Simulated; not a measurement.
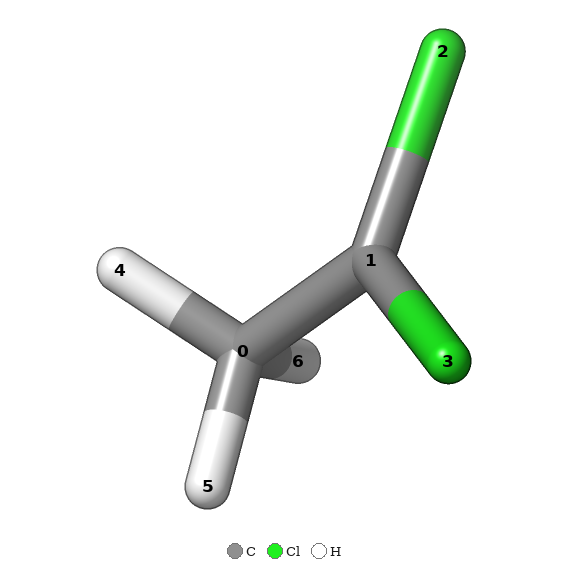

The picture shows the input geometry. Atoms are numbered from 0, in the order of the input.

Input file:

```yaml
crystal:
  periodic: [false, false, false]
  atoms:
    - {symbol: C, position_ang: [-0.010990, 0.691200, 0.064560]}
    - {symbol: C, position_ang: [-0.021330, -0.754680, -0.085030]}
    - {symbol: Cl, position_ang: [1.260360, -1.663130, 0.452670]}
    - {symbol: Cl, position_ang: [-1.302830, -1.524520, -0.793020]}
    - {symbol: H, position_ang: [0.123360, 0.970510, 1.116460]}
    - {symbol: H, position_ang: [-0.914630, 1.156230, -0.324120]}
    - {symbol: H, position_ang: [0.866070, 1.124390, -0.431510]}
basis:
  gaussian: {orbitals: def2-TZVP}
total_charge: 1
hamiltonian: {xc: pbe0, dispersion: d4}
relax: {f_tol: 0.005, max_steps: 200}
```

It was started with:

```sh
dft run in.yaml --threads 2 --pin off --events-out ev --progress --plain --max-ram 4352MiB
```

Output (its end):

```
mean field -27150.04043184 eV, -997.7455829117 hartree, gradient 9.8e-6 eV, S^2 0.000000; 1 other end points of the search recorded, 0 dependent functions left out
the calculation of the forces begins
reference -27150.04045610 eV, -997.7455838033 hartree; 24, 24 occupied and 130, 130 virtual orbitals, 1028 factors
Total energy: -27150.15643671 eV, -997.7498460120 hartree
Atom 0 at    -0.016599     0.698462     0.105038 Å, force     0.001132     0.002796    -0.003204 eV/Å
Atom 1 at    -0.020736    -0.749972    -0.064793 Å, force    -0.002240    -0.000362    -0.002406 eV/Å
Atom 2 at     1.084732    -1.687247     0.705148 Å, force     0.000226    -0.000274     0.000359 eV/Å
Atom 3 at    -1.104006    -1.473256    -1.063373 Å, force     0.001837     0.000216     0.001543 eV/Å
Atom 4 at     0.405088     0.989263     1.067556 Å, force    -0.000512    -0.000288    -0.000252 eV/Å
Atom 5 at    -1.003570     1.126694    -0.072036 Å, force     0.000746    -0.000284     0.001571 eV/Å
Atom 6 at     0.655100     1.096056    -0.677530 Å, force    -0.001189    -0.001804     0.002390 eV/Å
Dipole moment:     0.020944     0.434289     0.026844 e Å
```

The PBE0-D4/def2-TZVP relaxation behind this (7 atoms in its input) took 73 s of wall time on 2 threads of Arm Neoverse V2. The host was shared, so the time is rough. The program was a development build.
